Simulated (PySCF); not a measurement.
**C7H13NSi: density, localisation and related maps**

Input

```
{"job": {"kind": "nmr", "xc": "PBE0", "basis": "pcSseg-1"}, "charge": 0, "multiplicity": 1}
N     -0.568873     2.307282     1.214856
C     -0.176370     1.566987     0.281652
C     -0.179504     0.081428     0.447221
C     -1.097298    -0.526924    -0.601751
C     -2.582771    -0.433133    -0.427858
C     -1.891090    -1.752852    -0.268411
C      1.211444    -0.524522     0.340788
C      2.103209    -0.187155    -0.865168
Si     2.803042     0.387836     0.786345
H     -0.556513     3.307289     1.021675
H      0.159478     1.929294    -0.699984
H     -0.581102    -0.133336     1.443053
H     -0.709559    -0.451221    -1.611116
H     -3.199070    -0.273141    -1.299828
H     -2.949169     0.058626     0.460424
H     -2.027986    -2.502110    -1.033640
H     -1.802699    -2.161656     0.726909
H      1.168041    -1.588910     0.554535
H      1.713855     0.534256    -1.569410
H      2.531171    -1.036015    -1.380987
H      3.884031    -0.382695     1.372937
H      2.737323     1.800056     1.106907
```

Command:

```sh
OMP_NUM_THREADS=1 python probes_run.py task.json out
```

Geometry: GFN2-xTB.

Computed with PySCF, PBE0/pcSseg-1, SCF density, gas phase, non-relativistic.

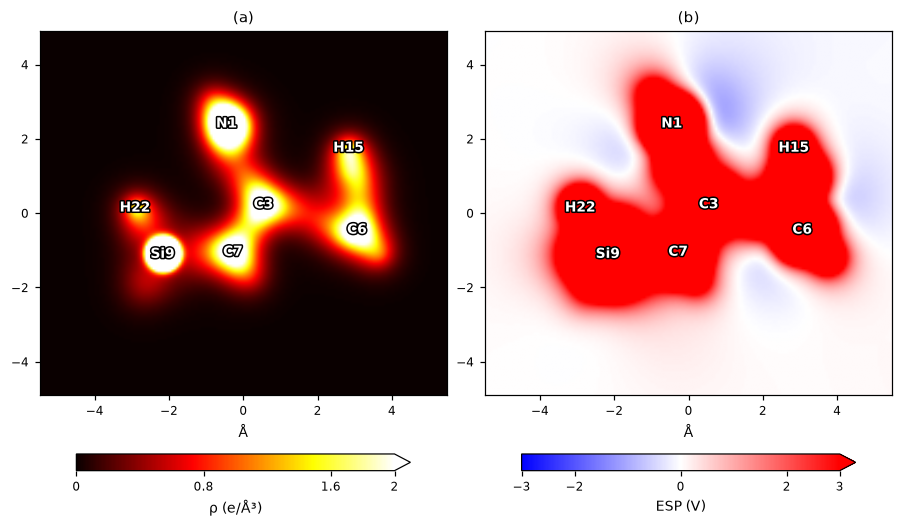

Figure 1. (a) electron density; (b) electrostatic potential on the plane of atoms C3, C7 and Si9.

Q: Read the bonding off the picture.

A:
- The plane passes through N, C, Si and H nuclei.
- C–C (1.52 Å): the density is about 1.6 e/Å³ at the midpoint.
- C–Si (1.89 Å): the density is about 0.83 e/Å³ at the midpoint.
- Si–H (1.45 Å): ρ at the midpoint is about 0.83 e/Å³.
- In this plane, outside the dense part of the molecule, the potential is most negative (−1.0 V) near N1.

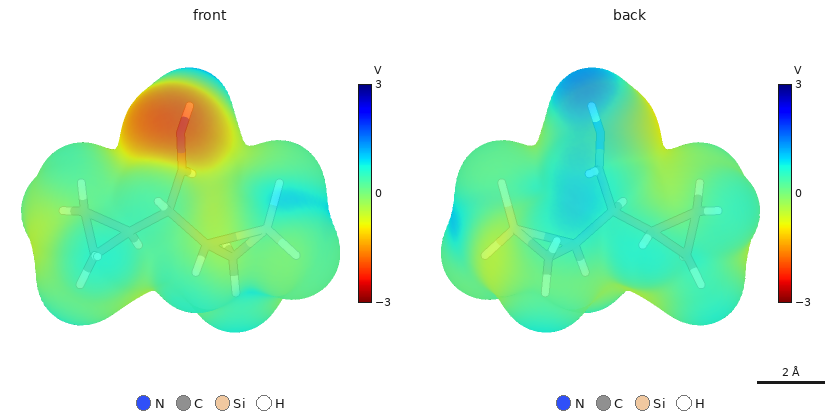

Figure 2. The electrostatic potential painted on the density surface at 0.002 e/bohr³, seen from the front and from behind; red is negative and blue positive.

Q: Where is the surface potential most negative and most positive?

A: The most negative region (about −2.0 V, or −46 kcal/mol for a unit charge) lies over N1, the most positive (about +1.3 V, or +30 kcal/mol for a unit charge) over H10. N1 is a likely acceptor of a hydrogen bond.

Cost: the PBE0/pcSseg-1 NMR shielding run behind this (22 atoms in its input) took 95 s on one thread of Arm Neoverse N1, with a peak memory of 1 GiB. The host was shared with other jobs.
